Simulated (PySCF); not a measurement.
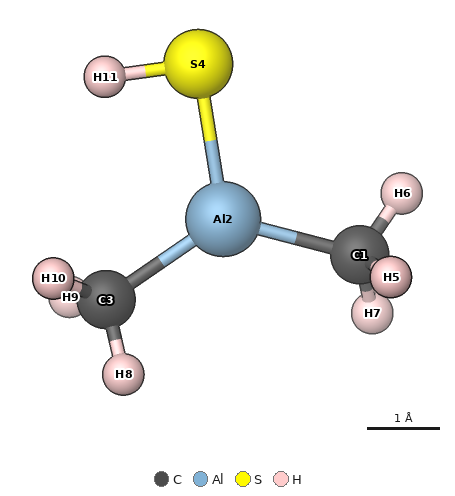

*The structure as given in the input (ball-and-stick view, seen on its broad side; atoms are numbered from 1 in the order of the input). Sticks mark near contacts.*

# Geometry relaxation of C2H7AlS

System: C2H7AlS, SMILES [CH3][Al]([CH3])[SH].
Method: PBE0-D3(BJ)/def2-SVPD geometry optimisation, gas phase (PySCF 2.14.0).

**The input**
```
{"job": {"xc": "PBE0", "basis": "def2-SVPD", "d3": "d3bj", "grid": 2, "kind": "geom"}, "charge": 0, "multiplicity": 1}
C      1.397188    -1.261383    -0.660712
Al     0.219139     0.081770     0.203749
C     -1.656014     0.615128    -0.201233
S      1.169395     1.166887     1.885810
H      1.231752    -2.275013    -0.280380
H      2.450164    -1.024135    -0.464753
H      1.270877    -1.312670    -1.746365
H     -2.154406    -0.135980    -0.819825
H     -1.705570     1.558711    -0.756442
H     -2.272239     0.753580     0.694838
H      0.049715     1.833106     2.145313
```

The first line tells a small driver script what to run in PySCF; the rest is the geometry in Å.

Machine: 1 CPU thread, shared host.

Launched with:
```bash
OMP_NUM_THREADS=1 python <driver script> task.json out
```

**The program's output**
```
step   0  E = -720.51035019  max force = 0.010305
step   1  E = -720.51201083  max force = 0.003987
step   2  E = -720.51223743  max force = 0.001151
step   3  E = -720.51225347  max force = 0.000454
step   4  E = -720.51226074  max force = 0.000281
optimisation converged
```

**Trajectory as extended XYZ (Å, eV, eV/Å), 5 frames, from step=0 to step=4**
```
11
Properties=species:S:1:pos:R:3:forces:R:3 step=0 energy=-19606.08527
C     1.3972   -1.2614   -0.6607   -0.3051   0.4461   0.1972
Al    0.2191    0.0818    0.2037   -0.0789  -0.0399  -0.0744
C    -1.6560    0.6151   -0.2012    0.5299  -0.2907   0.0426
S     1.1694    1.1669    1.8858    0.4745  -0.4064  -0.2270
H     1.2317   -2.2750   -0.2804   -0.1188  -0.1912   0.1344
H     2.4502   -1.0241   -0.4647    0.1275   0.0750   0.0546
H     1.2709   -1.3127   -1.7464   -0.0739   0.0164  -0.2498
H    -2.1544   -0.1360   -0.8198   -0.1477  -0.2006  -0.1787
H    -1.7056    1.5587   -0.7564    0.1003   0.1976  -0.1087
H    -2.2722    0.7536    0.6948    0.0167  -0.0048   0.2147
H     0.0497    1.8331    2.1453   -0.5245   0.3984   0.1952
11
Properties=species:S:1:pos:R:3:forces:R:3 step=1 energy=-19606.13046
C     1.3330   -1.2141   -0.6567    0.1436   0.0628   0.0888
Al    0.2532    0.1257    0.2696   -0.1125  -0.1235  -0.2050
C    -1.5905    0.5440   -0.2355   -0.0079   0.0397   0.1037
S     1.1881    1.2086    1.9491   -0.1412   0.0666   0.0251
H     1.1227   -2.2290   -0.2803   -0.0346   0.0043   0.0151
H     2.4107   -1.0417   -0.5125    0.0217  -0.0256  -0.0019
H     1.1430   -1.2347   -1.7413   -0.0529   0.0304   0.0005
H    -2.0439   -0.2361   -0.8654    0.0385  -0.0438  -0.0147
H    -1.6391    1.4842   -0.8091    0.0116   0.0274   0.0069
H    -2.2414    0.6778    0.6430   -0.0118   0.0294   0.0054
H     0.0643    1.9152    2.2393    0.1456  -0.0677  -0.0240
11
Properties=species:S:1:pos:R:3:forces:R:3 step=2 energy=-19606.13662
C     1.3525   -1.2188   -0.6544    0.0592   0.0134   0.0101
Al    0.2374    0.1075    0.2412   -0.0240  -0.0070  -0.0269
C    -1.6060    0.5569   -0.2258   -0.0223  -0.0168   0.0081
S     1.1759    1.1854    1.9221   -0.0014   0.0096   0.0162
H     1.1405   -2.2326   -0.2751   -0.0221   0.0005  -0.0027
H     2.4276   -1.0390   -0.4965   -0.0256   0.0021   0.0025
H     1.1710   -1.2436   -1.7406   -0.0107  -0.0057  -0.0078
H    -2.0735   -0.2157   -0.8560   -0.0067   0.0015  -0.0071
H    -1.6482    1.5032   -0.7910    0.0139  -0.0031   0.0000
H    -2.2429    0.6949    0.6627    0.0208  -0.0025  -0.0027
H     0.0658    1.9018    2.2133    0.0190   0.0078   0.0101
11
Properties=species:S:1:pos:R:3:forces:R:3 step=3 energy=-19606.13706
C     1.3523   -1.2182   -0.6554    0.0233   0.0026  -0.0038
Al    0.2354    0.1063    0.2389   -0.0099   0.0116   0.0026
C    -1.6079    0.5552   -0.2260   -0.0151  -0.0210  -0.0075
S     1.1778    1.1822    1.9216    0.0081  -0.0072  -0.0036
H     1.1354   -2.2315   -0.2773   -0.0110   0.0003  -0.0019
H     2.4264   -1.0396   -0.4946   -0.0057  -0.0013   0.0019
H     1.1713   -1.2424   -1.7420   -0.0014  -0.0024   0.0006
H    -2.0774   -0.2156   -0.8571   -0.0029   0.0078   0.0014
H    -1.6476    1.5024   -0.7898    0.0065   0.0002  -0.0001
H    -2.2416    0.6934    0.6642    0.0072   0.0000   0.0033
H     0.0759    1.9079    2.2174    0.0010   0.0095   0.0072
11
Properties=species:S:1:pos:R:3:forces:R:3 step=4 energy=-19606.13726
C     1.3515   -1.2179   -0.6575   -0.0084   0.0001  -0.0036
Al    0.2333    0.1059    0.2367    0.0002   0.0145   0.0132
C    -1.6109    0.5537   -0.2254    0.0016  -0.0114  -0.0065
S     1.1830    1.1777    1.9196    0.0046  -0.0087  -0.0128
H     1.1273   -2.2305   -0.2818   -0.0005  -0.0008  -0.0009
H     2.4252   -1.0430   -0.4923    0.0045  -0.0042   0.0014
H     1.1725   -1.2404   -1.7445    0.0051   0.0015   0.0009
H    -2.0837   -0.2147   -0.8569   -0.0009   0.0034   0.0034
H    -1.6482    1.5018   -0.7877   -0.0010   0.0022   0.0012
H    -2.2405    0.6924    0.6673   -0.0023   0.0019   0.0032
H     0.0906    1.9148    2.2226   -0.0030   0.0015   0.0005
```

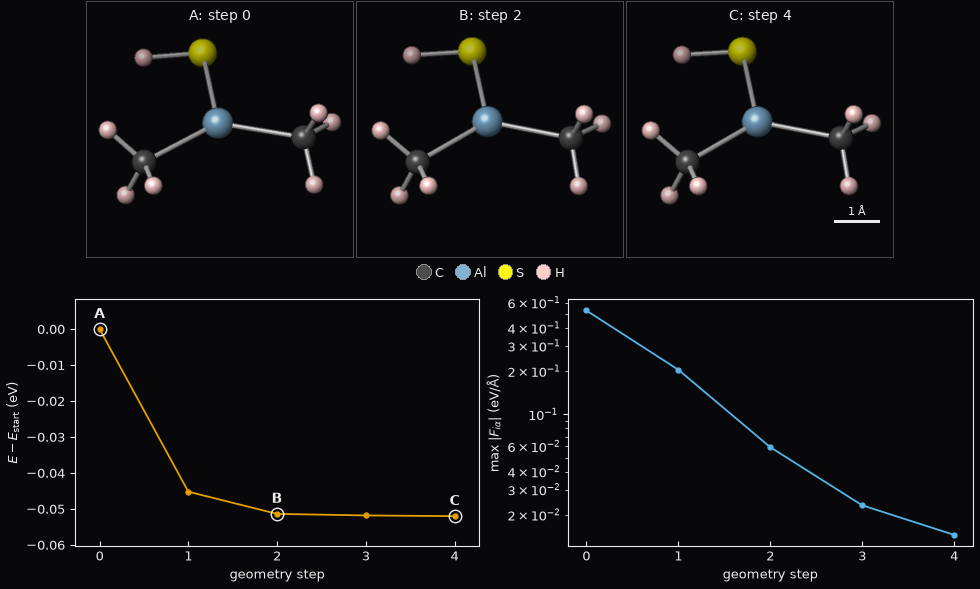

*Frames of the relaxation (ball-and-stick view, seen at a tilt) above the curves, on which the letters mark them (steps are counted from 0).*

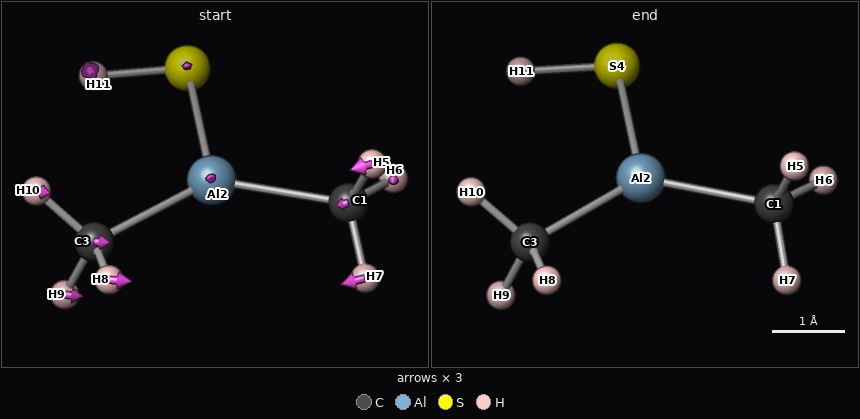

*Before (left) and after (right) the relaxation, at one scale (ball-and-stick view, seen at a tilt). The pink arrows give the displacements, magnified 3 times.*

The largest moves after the best rigid fit, 0.12 Å, are those of H7 and H11. Largest moves by element: H 0.12 Å, C 0.08 Å, Al 0.04 Å, S 0.04 Å. Distances before and after: Al2–C3 1.991 → 1.953 Å, C1–Al2 1.985 → 1.950 Å, S4–H11 1.328 → 1.352 Å, C1–H5 1.095 → 1.103 Å. Among the angles that change: C1–Al2–C3 130.7° → 126.1°, Al2–S4–H11 91.9° → 95.0°, C3–Al2–S4 115.3° → 118.3°. The energy falls by 0.052 eV in 4 geometry steps. Largest force component: 0.53 eV/Å at the start, 0.015 eV/Å at the end. (Atoms are counted from 1 in the order of the input.)

**Results in brief**

```json
{"quantity": "outcome", "value": "converged"}
{"quantity": "total energy", "value": "−720.512261 hartree"}
{"quantity": "dipole moment", "value": "1.84 D"}
{"quantity": "point group", "value": "C1"}
{"quantity": "wall time", "value": "81 s"}
{"quantity": "peak memory", "value": "0.63 GiB"}
```

Hardware used: one thread of Intel Xeon Platinum 8259CL. The machine was shared with other jobs.
